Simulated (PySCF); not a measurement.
**C5H14OSi: density, localisation and related maps**

Input file:

```
{"job": {"kind": "nmr", "xc": "PBE0", "basis": "pcSseg-1"}, "charge": 0, "multiplicity": 1}
C     -2.947317     0.604820     1.004696
C     -2.106536    -0.378650     0.207138
O     -0.968950     0.290491    -0.280883
C     -0.118355    -0.534735    -1.037431
C      1.093635     0.270836    -1.487518
C      1.890860     0.830632    -0.312048
Si     2.628042    -0.480159     0.851285
H     -2.363177     1.004847     1.828684
H     -3.829205     0.106767     1.397732
H     -3.255556     1.429218     0.367707
H     -1.798967    -1.225285     0.843441
H     -2.690687    -0.787374    -0.634173
H      0.205797    -1.397038    -0.432070
H     -0.659861    -0.926622    -1.915533
H      0.741166     1.094821    -2.113197
H      1.725708    -0.376130    -2.099823
H      1.237709     1.494172     0.255637
H      2.695280     1.452324    -0.711495
H      3.213391    -1.566588     0.057870
H      1.621351    -1.039162     1.756552
H      3.676751     0.149755     1.657315
```

Launched as:

```sh
OMP_NUM_THREADS=1 python probes_run.py task.json out
```

Geometry: GFN2-xTB.

Computed with PBE0/pcSseg-1, SCF density, gas phase, non-relativistic in PySCF 2.14.0.

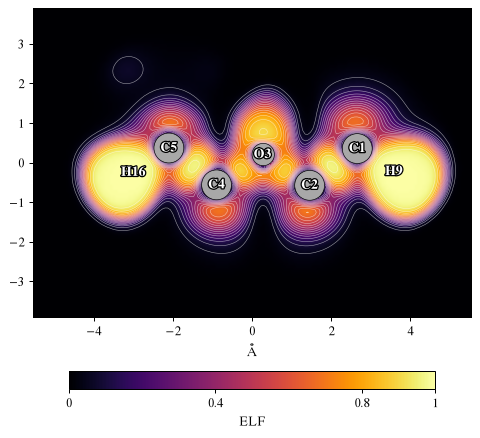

Figure 1. Electron localisation function on the plane of atoms C2, C1 and H9. Grey discs cover the atomic cores.

Question: What does the map show?

Answer:
- The section cuts through C, O and H sites.
- C–O (1.41 Å): the ELF peaks at about 0.90 between the atoms; a shared but strongly polarised pair.
- C–C (1.52 Å): the ELF peaks at about 0.95 between the atoms: a shared electron pair.
- C–H (1.09 Å): the ELF climbs to about 1 towards the hydrogen, as it does in any bond to H: an ordinary covalent bond to hydrogen.
- The ELF also peaks beside O3, away from the bonds: lone-pair regions.

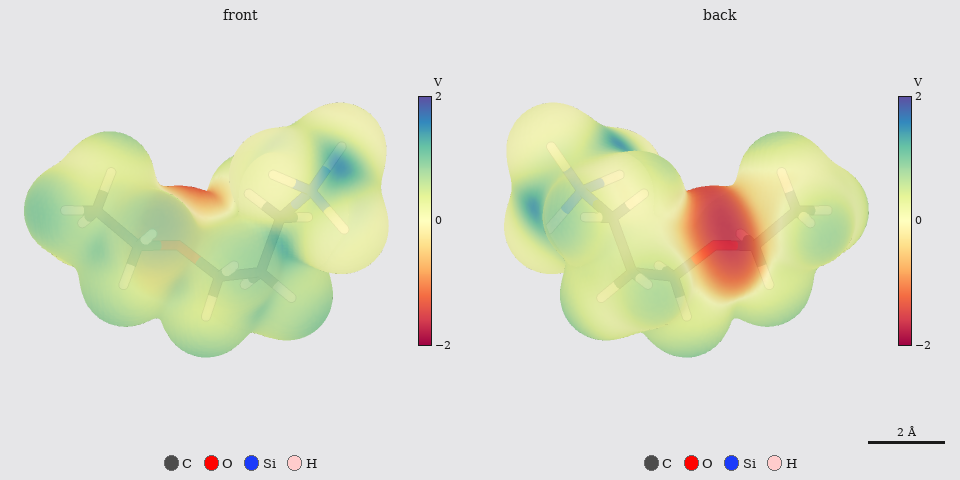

Figure 2. The electrostatic potential painted on the density surface at 0.004 e/bohr³, seen from the front and from behind; red is negative and blue positive.

Question: Which sites attract a positive test charge, and which a negative one?

Answer: A positive charge is drawn to the negative regions and a negative charge to the positive ones. The most negative region (about −1.6 V) lies over O3, the most positive (about +1.4 V) over Si7. O3 is a likely acceptor of a hydrogen bond.

Timing: the PBE0/pcSseg-1 NMR shielding run behind this (21 atoms in its input) took 2 min (wall time) on one thread of Intel Xeon at 2.5 GHz, with a peak memory of 0.86 GiB. The host was shared with other jobs.
